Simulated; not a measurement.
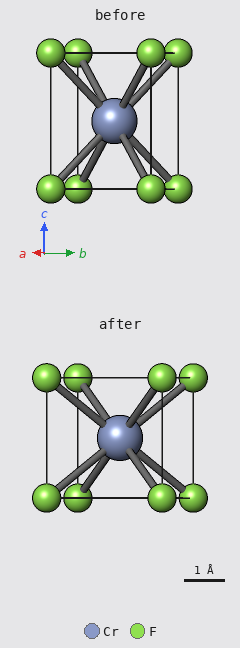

The structure of crystalline CrF (built on the CuAu (L1_0)_123 type) (coarse preliminary run) before (top) and after (bottom) a relaxation, at one scale.

The picture is a ball-and-stick view of the cell of the calculation, seen from a free direction.

Case: CuAu (L1_0) type (P4/mmm, No. 123).

Level of theory: DFT PBE, scalar-relativistic, plane waves, PAW. (plane-wave cutoff 420 eV; k-point mesh 6 × 6 × 6; occupations gaussian; smearing width 0.1 eV; collinear spin; cell and atoms relaxed; force threshold 0.04 eV/Å; at most 70 steps)

Q: What changed between the two?

A: The atoms keep their places relative to the cell (all moves are under 0.005 Å). The drawn cell changes as follows: a = b 2.613 → 3.010 Å (+15.2 %), c 3.424 → 3.026 Å (−11.6 %); the volume changes by +17.3 %. Some distances before and after: Cr–Cr 2.613 → 3.010 Å, Cr–F 2.519 → 2.611 Å. The space group, which depends on the tolerance, stays P4/mmm (No. 123). Over 6 accepted moves (8 points after the start) the energy falls by 0.501 eV per cell of the calculation. All forces vanish by symmetry, so only the cell relaxes. Pressure: 11.90 GPa at the start and 0.18 GPa at the end. At 2 points the geometry stayed and the basis and grid were re-selected for the new cell (energy shift of 74.4 meV per cell of the calculation at most each time).

Limits of the set-up: the k-point mesh may be coarse for a cell with partly filled bands.

Time and hardware: the PBE cell relaxation behind this (2 atoms in its input) took 24 s (wall time) on one thread of Arm Neoverse V1, with a peak memory of 0.3 GiB. Command: `dft run input.yaml --threads 1 --pin off --max-ram 2560MiB --backend cpu --events-out ev --progress --plain --runs-dir out`. The host was shared, and the program was a development build.
